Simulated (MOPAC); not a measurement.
**Run report: C₄H₇B, frequency calculation (part 1 of 3)**

- system: C₄H₇B
- method: PM3, closed shell, COSMO solvent water (MOPAC 23.2.5)

The geometry was optimised with PM3.

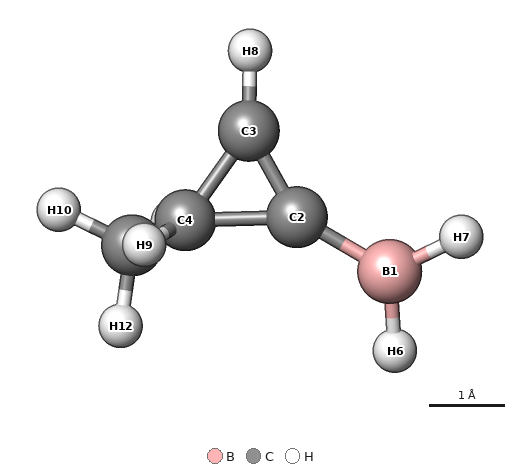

Figure 1. The input geometry (ball-and-stick view, seen at a tilt; atoms are numbered from 1 in the order of the input).

### Input (calc.mop)
```
FORCE EPS=78.4 THERMO(200,400,100) LET PM3 AUX(PRECISION=6) T=10M THREADS=1
frequencies of C4H7B

B     -1.925721 +1     0.953989 +1     0.100327 +1
C     -0.780594 +1     0.145502 +1     0.462316 +1
C     -0.287778 +1    -0.989150 +1     0.952557 +1
C      0.714549 +1    -0.020043 +1     0.459995 +1
C      1.474650 +1    -0.287663 +1    -0.801137 +1
H     -1.855217 +1     1.783470 +1    -0.678115 +1
H     -2.942987 +1     0.791603 +1     0.588871 +1
H     -0.442536 +1    -1.982558 +1     1.341344 +1
H      1.303143 +1     0.567990 +1     1.191623 +1
H      2.391846 +1    -0.853164 +1    -0.591407 +1
H      0.891570 +1    -0.863232 +1    -1.531985 +1
H      1.767270 +1     0.654122 +1    -1.283102 +1
```

Machine: 1 thread of Arm Neoverse N1, 98 GiB of memory available, shared host.

Run as:
```bash
mopac calc.mop
```

### The program's output
```
MOPAC v23.2.5
PM3 CALCULATION RESULTS

 *  PM3        - The PM3 Hamiltonian to be used
 *  EPS=78.4   - USE COSMO IMPLICIT SOLVATION MODEL
 *  LET        - OVERRIDE SOME SAFETY CHECKS
 *  FORCE      - FORCE CALCULATION SPECIFIED
 *  THREADS=1  - MULTI-THREADING NOT USED
 *  AUX        - OUTPUT AUXILIARY INFORMATION
 *  THERMO     - THERMODYNAMIC QUANTITIES TO BE CALCULATED
FORCE EPS=78.4 THERMO(200,400,100) LET PM3 AUX(PRECISION=6) T=10M THREADS=1
 frequencies of C4H7B

   ATOM   CHEMICAL          X               Y               Z
  NUMBER   SYMBOL      (ANGSTROMS)     (ANGSTROMS)     (ANGSTROMS)

     1       B         -1.92572100  *   0.95398900  *   0.10032700  *
     2       C         -0.78059400  *   0.14550200  *   0.46231600  *
     3       C         -0.28777800  *  -0.98915000  *   0.95255700  *
     4       C          0.71454900  *  -0.02004300  *   0.45999500  *
     5       C          1.47465000  *  -0.28766300  *  -0.80113700  *
     6       H         -1.85521700  *   1.78347000  *  -0.67811500  *
     7       H         -2.94298700  *   0.79160300  *   0.58887100  *
     8       H         -0.44253600  *  -1.98255800  *   1.34134400  *
     9       H          1.30314300  *   0.56799000  *   1.19162300  *
    10       H          2.39184600  *  -0.85316400  *  -0.59140700  *
    11       H          0.89157000  *  -0.86323200  *  -1.53198500  *
    12       H          1.76727000  *   0.65412200  *  -1.28310200  *

          CARTESIAN COORDINATES

    NO.       ATOM           X           Y           Z

     1         B         -1.9257      0.9540      0.1003
     2         C         -0.7806      0.1455      0.4623
     3         C         -0.2878     -0.9891      0.9526
     4         C          0.7145     -0.0200      0.4600
     5         C          1.4747     -0.2877     -0.8011
     6         H         -1.8552      1.7835     -0.6781
     7         H         -2.9430      0.7916      0.5889
     8         H         -0.4425     -1.9826      1.3413
     9         H          1.3031      0.5680      1.1916
    10         H          2.3918     -0.8532     -0.5914
    11         H          0.8916     -0.8632     -1.5320
    12         H          1.7673      0.6541     -1.2831

           Empirical Formula: C4 H7 B  =    12 atoms

      MOLECULAR POINT GROUP   :   C1

      RHF CALCULATION, NO. OF DOUBLY OCCUPIED LEVELS = 13

          HEAT OF FORMATION =      80.094457 KCALS/MOLE

          CARTESIAN COORDINATE DERIVATIVES

   NUMBER  ATOM         X            Y            Z

     1       B      0.190070     0.138853    -0.033763
     2       C     -0.365812    -0.034242     0.021266
     3       C      0.041294    -0.021645     0.013165
     4       C      0.116359    -0.064509     0.157416
     5       C      0.106099     0.029763    -0.339841
     6       H     -0.156137    -0.098749    -0.024728
     7       H      0.077658     0.054180     0.060774
     8       H     -0.034914     0.057725    -0.009845
     9       H      0.014528    -0.082541    -0.055656
    10       H     -0.056948     0.021919     0.072380
    11       H      0.081003     0.035200     0.143040
    12       H     -0.013200    -0.035955    -0.004208

 DIPOLE           X         Y         Z       TOTAL
 POINT-CHG.     2.397     0.859     0.072     2.547
 HYBRID         0.360     0.059     0.175     0.404
 SUM            2.757     0.918     0.247     2.916

          GRADIENT NORM =   0.68215

          TIME FOR SCF CALCULATION =    0.01

          TIME FOR DERIVATIVES     =    0.00

          MOLECULAR WEIGHT =   65.91

          ROTATIONAL CONSTANTS IN CM(-1)

          A =    0.35347443   B =    0.13228991   C =    0.10706918

           PRINCIPAL MOMENTS OF INERTIA IN UNITS OF 10**(-40)*GRAM-CM**2

          A =       79.1931   B =      211.6016   C =      261.4455

          ORIENTATION OF MOLECULE IN FORCE CALCULATION

    NO.       ATOM         X         Y         Z

     1          B      -2.0344    0.3551   -0.3310
     2          C      -0.5866    0.3551   -0.3310
     3          C       0.5594    1.0313   -0.3310
     4          C       0.6879   -0.4391   -0.2422
     5          C       1.1232   -1.0882    1.0341
     6          H      -2.6364   -0.5293    0.0618
     7          H      -2.6261    1.2433   -0.7320
     8          H       1.0890    1.9698   -0.3025
     9          H       1.0080   -1.0089   -1.1368
    10          H       2.2169   -1.1723    1.0758
    11          H       0.8007   -0.5306    1.9233
    12          H       0.7082   -2.1012    1.1135

    FIRST DERIVATIVES WILL BE USED IN THE CALCULATION OF SECOND DERIVATIVES

          ESTIMATED TIME TO COMPLETE CALCULATION =        1.12 SECONDS

    FOR POINT-GROUP C1   THERE ARE   1 UNIQUE SYMMETRY FUNCTIONS.

 STEP:   1 TIME =     0.01 SECS, INTEGRAL =      0.01 TIME LEFT:    599.97
 STEP:   2 TIME =     0.02 SECS, INTEGRAL =      0.03 TIME LEFT:    599.96
 STEP:   3 TIME =     0.02 SECS, INTEGRAL =      0.04 TIME LEFT:    599.94
 STEP:   4 TIME =     0.02 SECS, INTEGRAL =      0.06 TIME LEFT:    599.93
 STEP:   5 TIME =     0.02 SECS, INTEGRAL =      0.07 TIME LEFT:    599.91
 STEP:   6 TIME =     0.01 SECS, INTEGRAL =      0.09 TIME LEFT:    599.90
 STEP:   7 TIME =     0.02 SECS, INTEGRAL =      0.10 TIME LEFT:    599.88
 STEP:   8 TIME =     0.02 SECS, INTEGRAL =      0.12 TIME LEFT:    599.87
 STEP:   9 TIME =     0.02 SECS, INTEGRAL =      0.13 TIME LEFT:    599.85
 STEP:  10 TIME =     0.02 SECS, INTEGRAL =      0.15 TIME LEFT:    599.84
 STEP:  11 TIME =     0.01 SECS, INTEGRAL =      0.16 TIME LEFT:    599.82
 STEP:  12 TIME =     0.02 SECS, INTEGRAL =      0.18 TIME LEFT:    599.81
 STEP:  13 TIME =     0.02 SECS, INTEGRAL =      0.19 TIME LEFT:    599.79
 STEP:  14 TIME =     0.01 SECS, INTEGRAL =      0.20 TIME LEFT:    599.78
 STEP:  15 TIME =     0.02 SECS, INTEGRAL =      0.22 TIME LEFT:    599.77
 STEP:  16 TIME =     0.02 SECS, INTEGRAL =      0.23 TIME LEFT:    599.75
 STEP:  17 TIME =     0.01 SECS, INTEGRAL =      0.25 TIME LEFT:    599.74
 STEP:  18 TIME =     0.02 SECS, INTEGRAL =      0.26 TIME LEFT:    599.72
 STEP:  19 TIME =     0.01 SECS, INTEGRAL =      0.27 TIME LEFT:    599.71
 STEP:  20 TIME =     0.02 SECS, INTEGRAL =      0.29 TIME LEFT:    599.70
 STEP:  21 TIME =     0.02 SECS, INTEGRAL =      0.30 TIME LEFT:    599.68
 STEP:  22 TIME =     0.01 SECS, INTEGRAL =      0.32 TIME LEFT:    599.67
 STEP:  23 TIME =     0.02 SECS, INTEGRAL =      0.33 TIME LEFT:    599.65
 STEP:  24 TIME =     0.01 SECS, INTEGRAL =      0.34 TIME LEFT:    599.64
 STEP:  25 TIME =     0.01 SECS, INTEGRAL =      0.36 TIME LEFT:    599.63
 STEP:  26 TIME =     0.02 SECS, INTEGRAL =      0.37 TIME LEFT:    599.61
 STEP:  27 TIME =     0.01 SECS, INTEGRAL =      0.38 TIME LEFT:    599.60
 STEP:  28 TIME =     0.02 SECS, INTEGRAL =      0.40 TIME LEFT:    599.59
 STEP:  29 TIME =     0.01 SECS, INTEGRAL =      0.41 TIME LEFT:    599.57
 STEP:  30 TIME =     0.02 SECS, INTEGRAL =      0.43 TIME LEFT:    599.56
 STEP:  31 TIME =     0.01 SECS, INTEGRAL =      0.44 TIME LEFT:    599.55
 STEP:  32 TIME =     0.02 SECS, INTEGRAL =      0.45 TIME LEFT:    599.53
 STEP:  33 TIME =     0.01 SECS, INTEGRAL =      0.46 TIME LEFT:    599.52
 STEP:  34 TIME =     0.02 SECS, INTEGRAL =      0.48 TIME LEFT:    599.50
 STEP:  35 TIME =     0.01 SECS, INTEGRAL =      0.49 TIME LEFT:    599.49
 STEP:  36 TIME =     0.02 SECS, INTEGRAL =      0.51 TIME LEFT:    599.48

(To convert to Hartree/Bohr^2, multiply by (10^(-21) x N x a0^2)/(4.184 x 627.51) =  0.0642)

           FORCE MATRIX IN MILLIDYNES/ANGSTROM

                  B  1       C  2       C  3       C  4       C  5       H  6
 ------------------------------------------------------------------------------
     B    1   9.747635
     C    2   4.198457  17.394944
     C    3   0.770345  10.762495  19.379213
     C    4   0.359498   4.658673   5.656279  15.167334
     C    5   0.046399   0.530962   0.560182   4.763985  14.526854
     H    6   3.587253   0.495586   0.078161   0.052176   0.006252   3.920430
     H    7   3.567200   0.499235   0.077222   0.056895   0.011029   0.299906
     H    8   0.080185   0.391834   5.441209   0.287772   0.016027   0.018115
     H    9   0.037655   0.480232   0.430415   4.452853   0.417579   0.011509
     H   10   0.004888   0.049704   0.019937   0.444942   4.743359   0.000295
     H   11   0.005316   0.013523   0.019847   0.471196   4.743494   0.000631
     H   12   0.012486   0.026909   0.047072   0.446095   4.747195   0.002473

                  H  7       H  8       H  9       H 10       H 11       H 12
 ------------------------------------------------------------------------------
     H    7   3.904017
     H    8   0.027560   5.708814
     H    9   0.019376   0.013899   4.988393
     H   10   0.001444   0.003031   0.027627   5.460306
     H   11   0.000784   0.001963   0.040902   0.568582   5.469154
     H   12   0.002587   0.003845   0.025779   0.568830   0.570680   5.463413

          HEAT OF FORMATION =      80.094457 KCALS/MOLE

          ZERO POINT ENERGY      59.946 KCAL/MOL

           NORMAL COORDINATE ANALYSIS (Total motion = 1 Angstrom)

   Root No.       1         2         3         4         5         6         7         8

                 1 A       2 A       3 A       4 A       5 A       6 A       7 A       8 A

                  30.9      80.0     185.1     279.3     390.8     479.8     768.8     843.8

           1    0.0017    0.0000   -0.0230    0.0031    0.0006    0.0152    0.0789    0.0267
           2   -0.0040    0.0160    0.0398   -0.0509   -0.0057   -0.0069   -0.0235    0.0537
           3    0.0101    0.0067   -0.0562   -0.0225    0.0041   -0.0004    0.0079   -0.0235
           4    0.0015   -0.0002   -0.0230    0.0035   -0.0007    0.0135    0.0234    0.0057
           5    0.0145   -0.0059   -0.0079    0.0773    0.0151   -0.0356   -0.0229   -0.0140
           6   -0.0116    0.0032    0.0368    0.0655   -0.0283    0.1018   -0.0107    0.0177
           7    0.0076    0.0019   -0.0168    0.0441    0.0273   -0.0052   -0.0162   -0.0223
           8    0.0015   -0.0085   -0.0185    0.0075   -0.0315   -0.0053    0.0356    0.0037
           9    0.0026   -0.0121    0.0194   -0.0240    0.0580    0.0027   -0.0019    0.0119
          10   -0.0017   -0.0045   -0.0236   -0.0429   -0.0291    0.0320   -0.0584   -0.0001
          11    0.0031   -0.0097   -0.0171    0.0005   -0.0384   -0.0072   -0.0048   -0.0217
          12   -0.0000   -0.0016    0.0185    0.0105   -0.0443   -0.0590    0.0146   -0.0115
          13   -0.0072    0.0012    0.0691   -0.0074   -0.0029   -0.0364   -0.0229    0.0012
          14   -0.0092    0.0048   -0.0005   -0.0087    0.0512    0.0350    0.0023   -0.0125
          15   -0.0051    0.0045   -0.0050   -0.0079   -0.0084   -0.0223   -0.0069    0.0020
          16    0.0292   -0.0170   -0.0891    0.0876    0.0433   -0.0852    0.0082    0.2495
          17    0.0935   -0.0154    0.0877   -0.1442   -0.0376    0.0524    0.0286   -0.0853
          18    0.2744   -0.0911   -0.0516   -0.1006    0.0009   -0.0290    0.0023    0.0412
          19   -0.0225    0.0151    0.0460   -0.0749   -0.0437    0.1256    0.1875   -0.1719
          20   -0.1329    0.0724    0.0401   -0.1130   -0.0173    0.0105    0.0465   -0.0726
          21   -0.2388    0.1088   -0.1590   -0.0401    0.0468   -0.1327   -0.0077    0.0262
          22    0.0084    0.0079   -0.0117    0.1156    0.0712   -0.0300   -0.1073   -0.1669
          23   -0.0005   -0.0110   -0.0212   -0.0301   -0.0601    0.0091    0.0855    0.0866
          24    0.0491   -0.0398    0.0141   -0.1044    0.2026   -0.0337    0.0337   -0.0888
          25   -0.0149   -0.0021   -0.0659   -0.1397   -0.0485    0.0012   -0.1278   -0.0140
          26    0.0021   -0.0168   -0.0244   -0.0430   -0.0485    0.0012   -0.0540   -0.0117
          27   -0.0044    0.0041    0.0073    0.0032   -0.0409   -0.0714    0.0194   -0.0220
          28   -0.0019    0.0134    0.0756   -0.0048    0.0016   -0.0440   -0.0123    0.0018
          29    0.0803    0.2082    0.0387    0.0093    0.0986    0.0133    0.0617    0.0082
          30    0.0404    0.0983   -0.0783   -0.0343   -0.0238    0.0772   -0.1301    0.0258
          31   -0.0937   -0.1846    0.1104    0.0021   -0.0019   -0.1038    0.0454   -0.0174
          32   -0.0694   -0.1008   -0.0077   -0.0281    0.1233    0.0912   -0.0162    0.0419
          33    0.0011    0.0035    0.0141    0.0074   -0.0515   -0.0795    0.0280   -0.0373
          34    0.0750    0.1855    0.1124    0.0128    0.0359   -0.0736    0.0423    0.0172
          35   -0.0474   -0.0774   -0.0155   -0.0177    0.0452    0.0519   -0.0211   -0.0132
          36   -0.0620   -0.0836    0.0267   -0.0150    0.0941   -0.0039    0.0272    0.0686

   Root No.       9        10        11        12        13        14        15        16

                 9 A      10 A      11 A      12 A      13 A      14 A      15 A      16 A

                 868.6     939.9     960.1    1007.5    1011.0    1060.3    1080.2    1120.2

           1   -0.0014   -0.0187    0.0015    0.0020    0.0246   -0.0187   -0.0471   -0.0240
           2    0.0093   -0.0188    0.0177   -0.0196    0.0101   -0.0148    0.0038    0.0056
           3    0.0092    0.0127    0.0202   -0.0635    0.0108   -0.0109    0.0004    0.0036
           4   -0.0066    0.0050   -0.0017    0.0020   -0.0135   -0.0146    0.0044    0.0014
           5    0.0118    0.0349   -0.0045   -0.0073   -0.0112    0.0305   -0.0060   -0.0219
           6    0.0092   -0.0124    0.0161    0.0355   -0.0065    0.0057   -0.0033   -0.0035
           7   -0.0012    0.0060   -0.0003   -0.0054   -0.0420    0.0138   -0.0088    0.0291
           8    0.0003    0.0241   -0.0054    0.0133    0.0182   -0.0279    0.0130   -0.0281
           9   -0.0539   -0.0002   -0.0333   -0.0292   -0.0082   -0.0048    0.0083   -0.0038
          10    0.0177    0.0046   -0.0027    0.0024   -0.0173   -0.0214    0.0456    0.0189
          11    0.0010   -0.0120   -0.0010    0.0083    0.0067   -0.0137    0.0132    0.0339
          12   -0.0062   -0.0168    0.0016    0.0019    0.0065    0.0016   -0.0216    0.0874
          13    0.0194    0.0086   -0.0261   -0.0086    0.0233    0.0130   -0.0223   -0.0126
          14   -0.0057   -0.0500   -0.0071   -0.0141   -0.0151    0.0094   -0.0082   -0.0058
          15    0.0159    0.0118    0.0034    0.0004   -0.0033   -0.0002    0.0156   -0.0732
          16    0.0070   -0.1063    0.0342    0.0038    0.1152    0.1425    0.1279    0.0410
          17   -0.0328    0.0292   -0.0535    0.0988   -0.0682   -0.0775   -0.1027   -0.0464
          18   -0.0728   -0.0292   -0.0855    0.2121   -0.0229    0.0952    0.0391   -0.0069
          19   -0.0180    0.0455   -0.0166   -0.0459    0.0880    0.1999    0.1138    0.0161
          20   -0.0152    0.0152   -0.0443    0.0743    0.0193    0.1429    0.0947    0.0218
          21   -0.0180   -0.0240   -0.0846    0.2210   -0.0598   -0.0005   -0.0432   -0.0174
          22   -0.1266   -0.0872    0.0205    0.0832    0.2061   -0.1257    0.0594   -0.0516
          23    0.0617    0.0793   -0.0218   -0.0401   -0.1236    0.0491   -0.0241    0.0164
          24    0.3247   -0.0367    0.1240    0.1264    0.0336    0.0063   -0.0205    0.0338
          25   -0.1412    0.0031    0.2006    0.0147   -0.0213    0.1289   -0.1180   -0.0541
          26   -0.1130    0.0352    0.1047    0.0371    0.0616    0.0857   -0.1263   -0.0609
          27    0.0113   -0.0449    0.0059   -0.0117   -0.0286   -0.0087    0.0104    0.1203
          28    0.0096    0.0132   -0.0111   -0.0031    0.0140    0.0071   -0.0112   -0.0102
          29   -0.0709    0.0246    0.0797    0.0333   -0.0453   -0.0335    0.0462    0.0820
          30    0.1051    0.0739   -0.1395   -0.0275    0.1327    0.0484   -0.0972   -0.0585
          31   -0.0262   -0.0325    0.0582    0.0042   -0.0595   -0.0117    0.0545   -0.1010
          32   -0.0276    0.1121   -0.0043    0.0288    0.0589   -0.0102   -0.0356    0.1776
          33    0.0132   -0.0997    0.0309   -0.0208   -0.0762    0.0032    0.0593   -0.2201
          34   -0.0379    0.0764    0.0650    0.0351   -0.0179   -0.0314    0.0538   -0.0212
          35    0.0102   -0.0578   -0.0362   -0.0244    0.0050    0.0227   -0.0359    0.0115
          36   -0.0451    0.2357    0.0776    0.0796    0.0427   -0.0551    0.0577    0.0279

   Root No.      17        18        19        20        21        22        23        24

                17 A      18 A      19 A      20 A      21 A      22 A      23 A      24 A

                1189.2    1231.2    1357.7    1392.9    1398.3    1457.7    1929.8    2641.6
```

The MOPAC run behind this (12 atoms in its input) took 0.56 s on one thread of Arm Neoverse N1. The machine was shared with other jobs.
